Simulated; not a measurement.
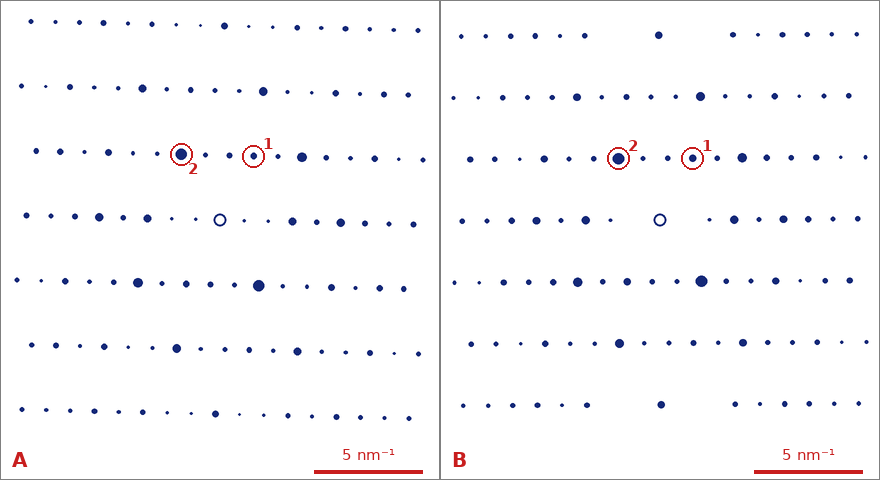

Kinematic electron diffraction patterns (300 kV, B = 0.5 Å², same scale) along [1-10] of the run's own cell, for the start and the end of one relaxation of Sn3P2 with the program, DFT PBE, scalar-relativistic, plane waves, PAW. k mesh 12×12×12. The start is a generated model structure, and the relaxation ends in the nearest stationary point of its symmetry, not necessarily the ground state. Spot 1 is -1 -1 -2 and spot 2 is 2 2 1 in both.

Start structure:

```yaml
crystal:
  lattice:
    - [1.91749, 1.10706, 8.88853]
    - [-1.91749, 1.10706, 8.88853]
    - [0.00000, -2.21412, 8.88853]
  atoms:
    - { symbol: Sn, position: [0.00000, 0.00000, 0.00000] }
    - { symbol: Sn, position: [0.20950, 0.20950, 0.20950] }
    - { symbol: Sn, position: [0.79050, 0.79050, 0.79050] }
    - { symbol: P, position: [0.40000, 0.40000, 0.40000] }
    - { symbol: P, position: [0.60000, 0.60000, 0.60000] }
```

> Which pattern belongs to the start structure, and which to the relaxed one?

A is the start: its cell gives d(1) = 2.973 Å, d(2) = 2.819 Å and an angle of 58.4°. B is the relaxed structure, with d(1) = 3.078 Å (+3.5 %), d(2) = 2.901 Å (+2.9 %) and 61.9°.

> Name reflections whose intensity changes strongly on relaxation.

6 6 6 goes from 4.4 to 9 % of the strongest spot.

> What did the relaxation do to the structure and the energy?

The volume changed by +8.1 % to 24.47 Å³ an atom; with the mean shift removed, the atoms moved by up to 0.09 Å relative to the cell; the space group stayed R-3m (No. 166); the free energy fell by 33 meV an atom. Relaxed cell: a = 9.002 Å, b = 9.002 Å, c = 9.002 Å, α = 25.87°, β = 25.87°, γ = 25.87°.

Time and hardware: the PBE cell relaxation behind this (5 atoms in its input) took 5.6 min of wall time on one thread of Intel Xeon Platinum 8259CL (Skylake/Cascade Lake), with a peak memory of 0.87 GiB. Command: `dft run input.yaml --threads 1 --pin off --max-ram 2560MiB --backend cpu --events-out ev --progress --plain --runs-dir out`. The host was shared, so the time is rough. The program was a development build.
